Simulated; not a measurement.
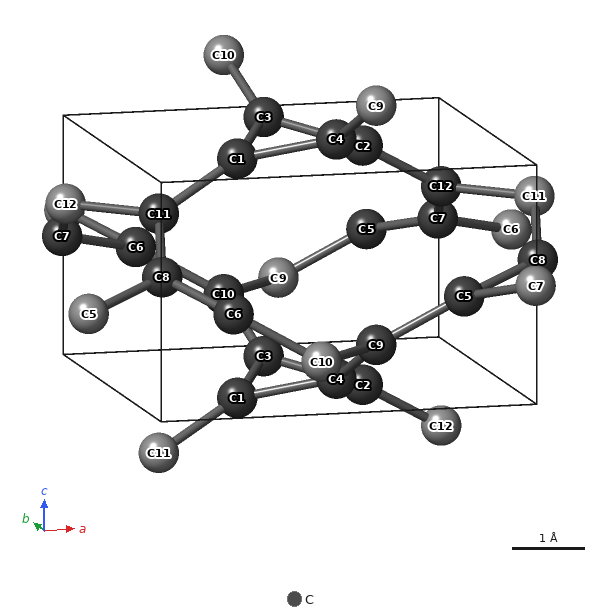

The input geometry (ball-and-stick view of the cell of the calculation, seen slightly off an axis; neighbours outside the cell are drawn fainter; atoms are numbered from 1 in the order of the input).

**Single-point calculation, with input and output: C**

System: C (P-4n2, 12 atoms in the cell).
Method: DFT, PBE, plane waves, PAW.

The structure was made by a generator, so it may or may not be a known phase.

## The input
```yaml
crystal:
  lattice:
    - [5.4095718314, 0.0, 0.0]
    - [0.0, 5.4095718314, 0.0]
    - [0.0, 0.0, 3.389368009]
  atoms:
    - { symbol: Xx, position: [0.3200402174, 0.4501949611, 0.9501441852] }
    - { symbol: C, position: [0.6799597826, 0.5498050389, 0.9501441852] }
    - { symbol: C, position: [0.4501949611, 0.6799597826, 0.0498558148] }
    - { symbol: C, position: [0.5498050389, 0.3200402174, 0.0498558148] }
    - { symbol: C, position: [0.8200402174, 0.0498050389, 0.4501441852] }
    - { symbol: C, position: [0.1799597826, 0.9501949611, 0.4501441852] }
    - { symbol: C, position: [0.9501949611, 0.8200402174, 0.5498558148] }
    - { symbol: C, position: [0.0498050389, 0.1799597826, 0.5498558148] }
    - { symbol: C, position: [0.5984242312, 0.0984242312, 0.25] }
    - { symbol: C, position: [0.4015757688, 0.9015757688, 0.25] }
    - { symbol: C, position: [0.0984242312, 0.4015757688, 0.75] }
    - { symbol: C, position: [0.9015757688, 0.5984242312, 0.75] }
basis:
  ecutwfc: 420
kpoints:
  mp_grid: { grid: [8, 8, 12] }
hamiltonian:
  xc: pbe
scf:
  occupations: { method: gaussian, width: 0.1 }
  max_iter: 75
output:
  forces: true
  eigenvalues: true
  stress: true
```

Launched with:
```bash
dft run input.yaml --threads 1 --pin off --max-ram 2560MiB --backend cpu --events-out ev --progress --plain --runs-dir out
```

## Output
```
Error: YAML parse error: error: line 7 column 17: `Xx` is not an element symbol (H … Og, case-exact)
 --> <input>:7:17
  |
5 |     - [0.0, 0.0, 3.389368009]
6 |   atoms:
7 |     - { symbol: Xx, position: [0.3200402174, 0.4501949611, 0.9501441852] }
  |                 ^ `Xx` is not an element symbol (H … Og, case-exact)
8 |     - { symbol: C, position: [0.6799597826, 0.5498050389, 0.9501441852] }
9 |     - { symbol: C, position: [0.4501949611, 0.6799597826, 0.0498558148] }
  |
```

## Outcome

```csv
quantity,value
outcome,refused by the program
space group (tolerance 0.01 Å),P-4n2 (118)
hardware,"1 thread of Arm Neoverse V2, 24 GiB of memory available, shared host"
```

This input holds a deliberate fault: an unknown element (`crystal.atoms[0].symbol`). The program refused the input: “YAML parse error: error: line 7 column 17: `Xx` is not an element symbol (H … Og, case-exact) --> <input>:7:17 | 5 | - [0.0, 0.0, 3.389368009] 6 | atoms: 7 | - { symbol: Xx, position: [0.3200402174, 0.4501949611, 0.9501441852] } | ^ `Xx` is not an element symbol (H … Og, case-exact) 8 | - { symbol: C, position: …”

Run time: the run behind this (12 atoms in its input) lasted 0.03 s of wall time on one thread of Arm Neoverse V2. The machine was shared, so the time is rough. The program was a development build.
